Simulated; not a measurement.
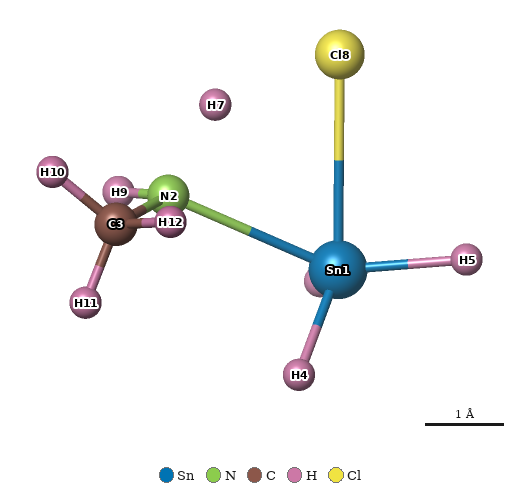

Figure 1. The starting structure (ball-and-stick view, seen at a tilt; atoms are numbered from 1 in the order of the input). Sticks mark near contacts. Bond lengths as drawn: Cl–Sn 2.82 Å, C–H 1.09 Å, C–N 1.44 Å, H–N 1.01 Å, H–Sn 1.69 to 1.72 Å and N–Sn 2.45 Å.

# Geometry relaxation of CH8ClNSn

- system: CH8ClNSn
- method: RKS B3LYP-D4/def2-SVP

The input holds or restrains some coordinates. It belongs to a series of runs on one base structure; here: pulled along the bonds that form and break, towards end A. Figures and captions count atoms from 1; the log counts them from 0 in places.

The program's output
```
The last accepted step is kept in [file] (removed where the run ends without a failure and the disk answers)
Engine: dft, aarch64-unknown-linux-gnu
Functional definition: B3LYP
  parameter a0 = 0.2
  parameter ax = 0.72
  parameter ac = 0.81
  exchange = (1 - a0 - ax)*slater_x + ax*b88_x + a0*exact_x
  correlation = (1 - ac)*vwn_rpa_c + ac*lyp_c
1306 factors; integrals over basis functions are off by at most 3.4e-4 eV
mean field evaluation 1: about -21000.9044 eV, gradient 5.2e1 eV
mean field evaluation 2: about -20984.8932 eV, gradient 9.2e1 eV
mean field evaluation 4: about -21007.1539 eV, gradient 4.6e0 eV
mean field evaluation 8: about -21007.2364 eV, gradient 1.2e-1 eV
mean field evaluation 16: about -21007.2364 eV, gradient 1.1e-5 eV
mean field -21007.23640837 eV, -772.0016987914 hartree, gradient 1.1e-5 eV, S^2 0.000000; 0 other end points of the search recorded, 0 dependent functions left out
the calculation of the forces begins
reference -21007.23669755 eV, -772.0017094185 hartree; 30, 30 occupied and 82, 82 virtual orbitals, 1306 factors
relax step   1: F+E_penalty+E_count = -21007.65533753 eV  Δ(F+E_penalty+E_count) = +0.000e0 eV  max|allowed force component| = 3.073e0 eV/Å  E_restraint = 31.20735022 eV  max|allowed force component, restraints' pulls added| = 2.919e1 eV/Å  Δτ_max = 0.0000 Å  (27 SCF iters, accepted)
  distance Sn 0 - Cl 7 = 2.8166 Å
  distance H 6 - N 1 = 1.3321 Å
  distance Sn 0 - N 1 = 2.4546 Å
  distance H 6 - Cl 7 = 1.7550 Å
these checks for a lower state are left out or cut short: starts, cluster_reference, orbital_swaps, neighbouring_geometries, increment
1306 factors; integrals over basis functions are off by at most 3.6e-4 eV
mean field -21006.34631704 eV, -771.9689885385 hartree, gradient 1.5e-5 eV, S^2 0.000000; 0 other end points of the search recorded, 0 dependent functions left out
[... from here on the field's lines of each further geometry are left out, up to the last ...]
relax step   2: F+E_penalty+E_count = -21006.76140225 eV  Δ(F+E_penalty+E_count) = +8.939e-1 eV  max|allowed force component| = 2.832e0 eV/Å  E_restraint = 14.19055768 eV  max|allowed force component, restraints' pulls added| = 2.114e1 eV/Å  Δτ_max = 0.1949 Å  (34 SCF iters, accepted)
relax step   3: F+E_penalty+E_count = -21006.43257811 eV  Δ(F+E_penalty+E_count) = +3.288e-1 eV  max|allowed force component| = 2.357e0 eV/Å  E_restraint = 4.84384276 eV  max|allowed force component, restraints' pulls added| = 1.159e1 eV/Å  Δτ_max = 0.1948 Å  (35 SCF iters, accepted)
relax step   4: F+E_penalty+E_count = -21006.68136217 eV  Δ(F+E_penalty+E_count) = -2.488e-1 eV  max|allowed force component| = 1.831e0 eV/Å  E_restraint = 0.43396908 eV  max|allowed force component, restraints' pulls added| = 4.282e0 eV/Å  Δτ_max = 0.1946 Å  (29 SCF iters, accepted)
relax step   5: F+E_penalty+E_count = -21007.28719389 eV  Δ(F+E_penalty+E_count) = -6.058e-1 eV  max|allowed force component| = 1.271e0 eV/Å  E_restraint = 0.02636138 eV  max|allowed force component, restraints' pulls added| = 9.601e-1 eV/Å  Δτ_max = 0.1967 Å  (28 SCF iters, accepted)
relax step   6: F+E_penalty+E_count = -21007.55348470 eV  Δ(F+E_penalty+E_count) = -2.663e-1 eV  max|allowed force component| = 8.695e-1 eV/Å  E_restraint = 0.01849445 eV  max|allowed force component, restraints' pulls added| = 4.187e-1 eV/Å  Δτ_max = 0.1950 Å  (29 SCF iters, accepted)
relax step   7: F+E_penalty+E_count = -21007.67549636 eV  Δ(F+E_penalty+E_count) = -1.220e-1 eV  max|allowed force component| = 5.678e-1 eV/Å  E_restraint = 0.01109731 eV  max|allowed force component, restraints' pulls added| = 5.631e-1 eV/Å  Δτ_max = 0.1999 Å  (28 SCF iters, accepted)
relax step   8: F+E_penalty+E_count = -21007.72066355 eV  Δ(F+E_penalty+E_count) = -4.517e-2 eV  max|allowed force component| = 4.925e-1 eV/Å  E_restraint = 0.00761638 eV  max|allowed force component, restraints' pulls added| = 4.904e-1 eV/Å  Δτ_max = 0.1946 Å  (28 SCF iters, accepted)
relax step   9: F+E_penalty+E_count = -21007.76190920 eV  Δ(F+E_penalty+E_count) = -4.125e-2 eV  max|allowed force component| = 2.979e-1 eV/Å  E_restraint = 0.00811348 eV  max|allowed force component, restraints' pulls added| = 1.795e-1 eV/Å  Δτ_max = 0.2000 Å  (28 SCF iters, accepted)
relax step  10: F+E_penalty+E_count = -21007.78286410 eV  Δ(F+E_penalty+E_count) = -2.095e-2 eV  max|allowed force component| = 3.259e-1 eV/Å  E_restraint = 0.00566030 eV  max|allowed force component, restraints' pulls added| = 8.902e-2 eV/Å  Δτ_max = 0.2000 Å  (28 SCF iters, accepted)
relax step  11: F+E_penalty+E_count = -21007.78778039 eV  Δ(F+E_penalty+E_count) = -4.916e-3 eV  max|allowed force component| = 4.285e-1 eV/Å  E_restraint = 0.00460490 eV  max|allowed force component, restraints' pulls added| = 2.197e-1 eV/Å  Δτ_max = 0.1949 Å  (29 SCF iters, accepted)
the calculation of the forces begins
reference -21007.40922804 eV, -772.0080497970 hartree; 30, 30 occupied and 82, 82 virtual orbitals, 1308 factors
relax step  12: F+E_penalty+E_count = -21007.79658240 eV  Δ(F+E_penalty+E_count) = -8.802e-3 eV  max|allowed force component| = 3.751e-1 eV/Å  E_restraint = 0.00600757 eV  max|allowed force component, restraints' pulls added| = 1.384e-1 eV/Å  Δτ_max = 0.0936 Å  (28 SCF iters, accepted)
  distance Sn 0 - Cl 7 = 3.7115 Å
  distance H 6 - N 1 = 2.3065 Å
  distance Sn 0 - N 1 = 2.0940 Å
  distance H 6 - Cl 7 = 1.3166 Å
1308 factors; integrals over basis functions are off by at most 3.6e-4 eV
mean field evaluation 96: about -21007.3851 eV, gradient 1.0e-1 eV
```

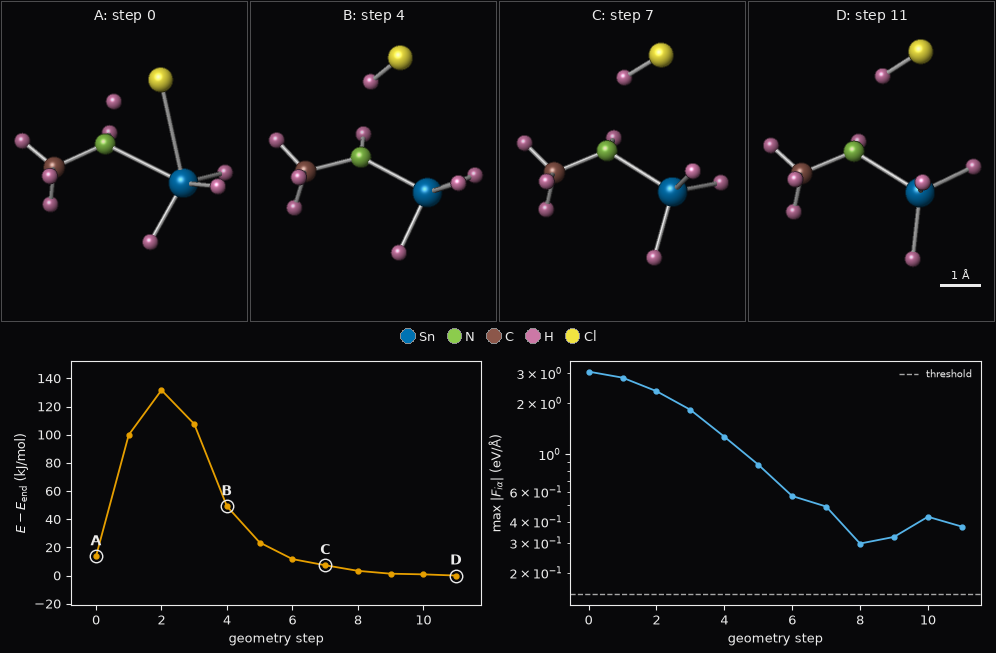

Figure 2. Frames of the restrained relaxation (ball-and-stick view, seen at a tilt) above the curves, on which the letters mark them (the first geometry is step 0 here and step 1 in the log).

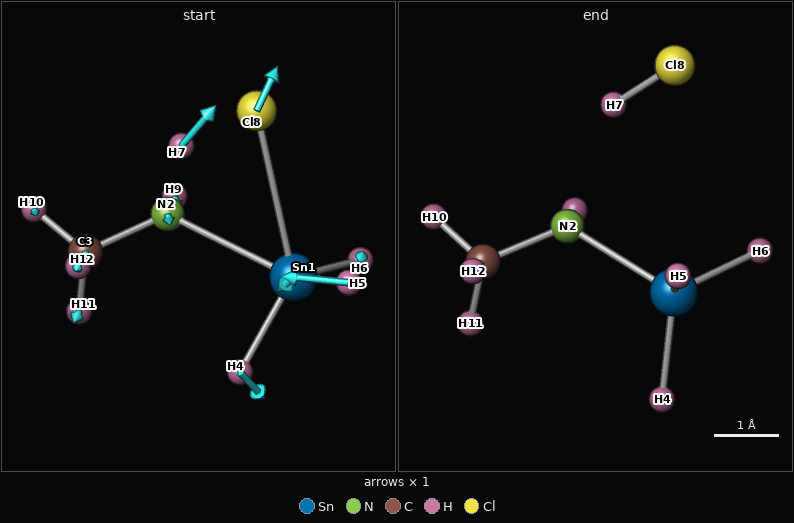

Figure 3. Before (left) and after (right) the restrained relaxation, at one scale (ball-and-stick view, seen at a tilt). The teal arrows give the displacements, at true length. After 11 geometry steps the energy has fallen by 13.6 kJ/mol. Largest force component: 3.1 eV/Å at the start, 0.38 eV/Å at the end. The largest move after the best rigid fit is that of H5, 1.08 Å. Largest moves by element: H 1.08 Å, Cl 0.80 Å, Sn 0.46 Å, N 0.21 Å, C 0.18 Å. Among the contacts that change: Sn1–Cl8 2.817 → 3.711 Å, H7–Cl8 1.755 → 1.317 Å, Sn1–N2 2.455 → 2.094 Å, Sn1–H6 1.693 → 1.724 Å. New bonds form: H7–Cl8 (1.76 → 1.32 Å). Among the angles that change: N2–Sn1–H5 143.6° → 106.6°, N2–Sn1–H4 86.5° → 108.8°, N2–Sn1–H6 96.3° → 106.1°. (Atoms are counted from 1 in the order of the input.)

```
mean field -21007.40893678 eV, -772.0080390934 hartree, gradient 1.2e-5 eV, S^2 0.000000; 1 other end points of the search recorded, 0 dependent functions left out
the calculation of the forces begins
reference -21007.40922804 eV, -772.0080497970 hartree; 30, 30 occupied and 82, 82 virtual orbitals, 1308 factors
Total energy: -21007.79687366 eV, -772.0222955109 hartree
Atom 0 at    -0.905247     0.239735     1.261324 Å, force    -0.063650    -0.043425    -0.034133 eV/Å
Atom 1 at     0.012387    -0.453160    -0.488675 Å, force     0.276347    -0.001445     0.375075 eV/Å
Atom 2 at     0.022321     0.405759    -1.667365 Å, force     0.009596    -0.021901    -0.006892 eV/Å
Atom 3 at    -2.434035     0.958455     0.844640 Å, force     0.135001    -0.016003     0.040087 eV/Å
Atom 4 at     0.167921     1.391984     1.957444 Å, force    -0.138394    -0.061921    -0.083580 eV/Å
Atom 5 at    -1.153970    -1.147672     2.254011 Å, force     0.039897     0.116509    -0.090620 eV/Å
Atom 6 at     1.937377    -0.921360     0.692440 Å, force    -0.151508     0.060255     0.128545 eV/Å
Atom 7 at     2.529289    -1.031733     1.863321 Å, force    -0.083941    -0.014842    -0.326970 eV/Å
Atom 8 at    -0.321424    -1.387900    -0.721462 Å, force    -0.026777    -0.012729    -0.012209 eV/Å
Atom 9 at     0.623471    -0.057342    -2.469806 Å, force    -0.004002     0.025530    -0.015547 eV/Å
Atom 10 at    -0.978746     0.630389    -2.092872 Å, force     0.025651     0.005381     0.010631 eV/Å
Atom 11 at     0.500756     1.372745    -1.432900 Å, force    -0.018220    -0.035410     0.015613 eV/Å
Dipole moment:    -0.370335     0.043549    -0.334402 e Å
```

Trajectory as extended XYZ (Å, eV, eV/Å), 9 of the 12 frames kept, from step=1 to step=12
```
12
Properties=species:S:1:pos:R:3:forces:R:3 step=1 energy=-21007.65534
Sn   -0.6453    0.2369    1.6189    0.7744  -0.4483  -0.6596
N     0.1441   -0.5999   -0.5494    3.0734   0.0234   2.2221
C     0.1220    0.2732   -1.6962   -0.2296  -0.0560   0.0045
H    -1.6769    1.2761    0.7241   -0.1146   0.1212  -0.1997
H    -0.1974    1.1702    2.9784    0.1842   0.1195   0.1198
H    -1.3760   -1.2064    2.1191   -0.1453  -0.2873   0.0117
H     1.3504   -0.7012    0.0065   -2.9933   0.2253  -1.0641
Cl    2.0866   -0.4475    1.5793   -0.3539   0.1802   0.0473
H    -0.1524   -1.5351   -0.7978   -0.2663  -0.4408   0.0530
H     0.7299   -0.1218   -2.5144    0.1793  -0.0580  -0.3460
H    -0.9021    0.4100   -2.0565   -0.2722   0.1565  -0.1968
H     0.5172    1.2454   -1.4119    0.1639   0.4642   0.0077
12
Properties=species:S:1:pos:R:3:forces:R:3 step=2 energy=-21006.76140
Sn   -0.7887    0.2496    1.5485    1.9607  -1.0770   0.2052
N     0.0103   -0.5638   -0.5198    2.8318  -0.4925   1.5804
C     0.1138    0.2752   -1.6956   -0.8954   0.1576   0.4139
H    -1.6859    1.2840    0.7158   -1.3522   1.2846  -0.9188
H    -0.1984    1.1676    2.9731    0.0392  -0.4277  -0.8132
H    -1.3801   -1.2117    2.1192   -0.3386  -0.4108   0.0922
H     1.4997   -0.6995    0.1317   -1.2736   0.3399   0.7855
Cl    2.2456   -0.5044    1.5121   -0.5800  -0.0990  -1.0824
H    -0.1596   -1.5359   -0.7971   -0.3856   0.1316   0.4222
H     0.7310   -0.1246   -2.5131    0.1370  -0.2530   0.0673
H    -0.9051    0.4146   -2.0629   -0.2782   0.4848  -0.6963
H     0.5174    1.2489   -1.4118    0.1349   0.3614  -0.0559
12
Properties=species:S:1:pos:R:3:forces:R:3 step=4 energy=-21006.68136
Sn   -0.9530    0.2203    1.4281    1.8306  -0.6468   0.4058
N    -0.2360   -0.5160   -0.4654    1.6720  -0.5716  -0.0762
C     0.0634    0.2868   -1.6681   -0.7214   0.2233   0.4619
H    -1.7804    1.3736    0.6718   -1.3889   1.2698  -0.5650
H    -0.2012    1.1235    2.8915   -0.0844  -0.6671  -1.2561
H    -1.4079   -1.2363    2.1266   -0.4913  -0.3702   0.0765
H     1.8350   -0.7249    0.3271   -0.3717   0.0606   0.1222
Cl    2.5331   -0.5924    1.4292    0.1722  -0.0539  -0.0864
H    -0.1745   -1.5080   -0.7407   -0.2291   0.3766   0.8983
H     0.7232   -0.1419   -2.4677   -0.2134  -0.3128   0.7833
H    -0.9176    0.4575   -2.1200   -0.0995   0.5985  -0.7834
H     0.5160    1.2577   -1.4123   -0.0750   0.0934   0.0191
12
Properties=species:S:1:pos:R:3:forces:R:3 step=5 energy=-21007.28719
Sn   -0.9371    0.2177    1.3914    0.1269  -0.3574  -0.3692
N    -0.2099   -0.5053   -0.4407    1.2707   0.0299  -0.2442
C     0.0199    0.3079   -1.6499   -0.0561  -0.2720   0.3491
H    -1.9016    1.4258    0.6943   -0.5634   0.1899   0.0299
H    -0.1630    1.0413    2.7169    0.4090  -0.1371  -0.4125
H    -1.4837   -1.2413    2.1042   -0.3020   0.0072  -0.0766
H     1.9165   -0.7331    0.3764   -0.3613   0.0665   0.0075
Cl    2.6637   -0.6155    1.4398    0.1288  -0.0451  -0.0288
H    -0.1779   -1.5048   -0.6609   -0.1974   0.2900   0.4752
H     0.7041   -0.1746   -2.3911   -0.2763  -0.0417   0.4438
H    -0.9301    0.5100   -2.1710   -0.0574   0.2253  -0.2259
H     0.4991    1.2717   -1.4092   -0.1213   0.0445   0.0519
12
Properties=species:S:1:pos:R:3:forces:R:3 step=7 energy=-21007.67550
Sn   -0.9674    0.1999    1.3287    0.0040   0.1295  -0.1684
N    -0.0244   -0.4755   -0.4078    0.4163  -0.0229   0.1519
C     0.0127    0.3087   -1.6408   -0.0480  -0.0594   0.1850
H    -2.0873    1.4012    0.7971   -0.1085  -0.0615   0.0352
H     0.1036    0.9319    2.4512    0.0326  -0.0270  -0.1257
H    -1.6924   -1.1919    2.0304   -0.0246   0.0228  -0.0506
H     2.1340   -0.6265    0.3740   -0.2576  -0.0354   0.5678
Cl    2.6362   -0.6969    1.5956    0.0713  -0.0381  -0.5068
H    -0.2672   -1.4534   -0.5735    0.0134   0.1275  -0.0996
H     0.6912   -0.1650   -2.3729   -0.0451  -0.0074  -0.0153
H    -0.9672    0.4557   -2.1395   -0.0137  -0.0018   0.0013
H     0.4283    1.3118   -1.4422   -0.0400  -0.0264   0.0252
12
Properties=species:S:1:pos:R:3:forces:R:3 step=8 energy=-21007.72066
Sn   -0.9078    0.2050    1.2952   -0.3611   0.0301  -0.1461
N     0.0006   -0.4888   -0.4541    0.3873   0.0270   0.4432
C    -0.0219    0.3207   -1.6628    0.1011  -0.0180  -0.0729
H    -2.0979    1.3680    0.8027    0.0502  -0.0812   0.0216
H     0.1847    0.9378    2.3824    0.0703   0.0225  -0.0839
H    -1.6534   -1.1800    1.9933    0.0506   0.0144  -0.0015
H     2.0785   -0.6730    0.5546   -0.1510   0.0076   0.3724
Cl    2.6846   -0.6928    1.7300   -0.0611  -0.0700  -0.4925
H    -0.2720   -1.4547   -0.6329   -0.0184   0.0410  -0.0484
H     0.6267   -0.1389   -2.4315   -0.0516   0.0555  -0.0287
H    -1.0214    0.4774   -2.1209    0.0052  -0.0226   0.0514
H     0.3993    1.3191   -1.4558   -0.0214  -0.0062  -0.0146
12
Properties=species:S:1:pos:R:3:forces:R:3 step=9 energy=-21007.76191
Sn   -0.9056    0.2121    1.2824   -0.1195   0.0514  -0.1805
N     0.0359   -0.4595   -0.4636    0.2898  -0.1774   0.2916
C    -0.0184    0.3472   -1.6760   -0.0609   0.1095   0.0292
H    -2.1850    1.2704    0.7949   -0.0118  -0.0558   0.0239
H     0.2221    1.0680    2.2353    0.0023   0.0354  -0.0105
H    -1.5017   -1.1998    2.0607    0.0388   0.0386  -0.0135
H     2.0349   -0.7521    0.6485   -0.2106   0.0374   0.1323
Cl    2.6274   -0.8201    1.8207   -0.0060  -0.0677  -0.2979
H    -0.2676   -1.4148   -0.6579    0.0397   0.0196   0.0096
H     0.6060   -0.0948   -2.4736   -0.0041  -0.0170   0.0439
H    -1.0364    0.4915   -2.0950    0.0168  -0.0014  -0.0106
H     0.3886    1.3517   -1.4764    0.0255   0.0275  -0.0175
12
Properties=species:S:1:pos:R:3:forces:R:3 step=11 energy=-21007.78778
Sn   -0.9072    0.2207    1.2636   -0.0414   0.1053   0.0224
N     0.0202   -0.4636   -0.4858    0.2027  -0.0587   0.3543
C     0.0166    0.3921   -1.6667   -0.0161   0.0171  -0.0288
H    -2.3878    1.0397    0.8401    0.1250  -0.1298   0.0386
H     0.1665    1.3663    1.9892   -0.1475  -0.1818  -0.0931
H    -1.2068   -1.1901    2.2209    0.0520   0.2190  -0.1283
H     1.9689   -0.8532    0.6884   -0.1224  -0.0214   0.2316
Cl    2.5453   -1.0201    1.8649   -0.1276   0.0297  -0.4285
H    -0.3308   -1.3944   -0.7177    0.0454   0.0266   0.0120
H     0.6157   -0.0692   -2.4718   -0.0005   0.0232  -0.0142
H    -0.9892    0.6083   -2.0867    0.0432   0.0044   0.0172
H     0.4886    1.3634   -1.4384   -0.0128  -0.0335   0.0167
12
Properties=species:S:1:pos:R:3:forces:R:3 step=12 energy=-21007.79658
Sn   -0.9052    0.2397    1.2613   -0.0636  -0.0434  -0.0341
N     0.0124   -0.4532   -0.4887    0.2763  -0.0014   0.3751
C     0.0223    0.4058   -1.6674    0.0096  -0.0219  -0.0069
H    -2.4340    0.9585    0.8446    0.1350  -0.0160   0.0401
H     0.1679    1.3920    1.9574   -0.1384  -0.0619  -0.0836
H    -1.1540   -1.1477    2.2540    0.0399   0.1165  -0.0906
H     1.9374   -0.9214    0.6924   -0.1515   0.0603   0.1285
Cl    2.5293   -1.0317    1.8633   -0.0839  -0.0148  -0.3270
H    -0.3214   -1.3879   -0.7215   -0.0268  -0.0127  -0.0122
H     0.6235   -0.0573   -2.4698   -0.0040   0.0255  -0.0155
H    -0.9787    0.6304   -2.0929    0.0257   0.0054   0.0106
H     0.5008    1.3727   -1.4329   -0.0182  -0.0354   0.0156
```

This output came from the following input.

Input file
```yaml
crystal:
  periodic: [false, false, false]
  atoms:
    - { symbol: Sn, position_ang: [-0.6453, 0.2369, 1.6189] }
    - { symbol: "N", position_ang: [0.1441, -0.5999, -0.5494] }
    - { symbol: C, position_ang: [0.122, 0.2732, -1.6962] }
    - { symbol: H, position_ang: [-1.6769, 1.2761, 0.7241] }
    - { symbol: H, position_ang: [-0.1974, 1.1702, 2.9784] }
    - { symbol: H, position_ang: [-1.376, -1.2064, 2.1191] }
    - { symbol: H, position_ang: [1.3504, -0.7012, 0.0065] }
    - { symbol: Cl, position_ang: [2.0866, -0.4475, 1.5793] }
    - { symbol: H, position_ang: [-0.1524, -1.5351, -0.7978] }
    - { symbol: H, position_ang: [0.7299, -0.1218, -2.5144] }
    - { symbol: H, position_ang: [-0.9021, 0.41, -2.0565] }
    - { symbol: H, position_ang: [0.5172, 1.2454, -1.4119] }
basis:
  gaussian: { orbitals: def2-SVP }
hamiltonian:
  xc: b3lyp
  dispersion: d4
relax:
  f_tol: 0.15
  max_steps: 25
  restrain:
    - { distance: [0, 7], at: 3.71, k: 30.0 }
    - { distance: [6, 1], at: 2.32, k: 30.0 }
    - { distance: [0, 1], at: 2.1, k: 30.0 }
    - { distance: [6, 7], at: 1.33, k: 30.0 }
```

Run as:
```bash
dft run input.yaml --threads 2 --pin off --max-ram 3072MiB --backend cpu --events-out ev --progress --plain --runs-dir out
```

Summary

| quantity | value |
| --- | --- |
| outcome | converged under the restraints of the input |
| total energy | −21007.7969 eV |
| mean-field energy | −21007.4092 eV |
| largest force (length of the vector) at the end, held atoms and coordinates included | 0.466 eV/Å |
| hardware | 2 threads of Arm Neoverse V1, 24 GiB of memory available, shared host |
| wall time | 49 s (CPU time 94 s) |
| peak memory | 0.29 GiB |
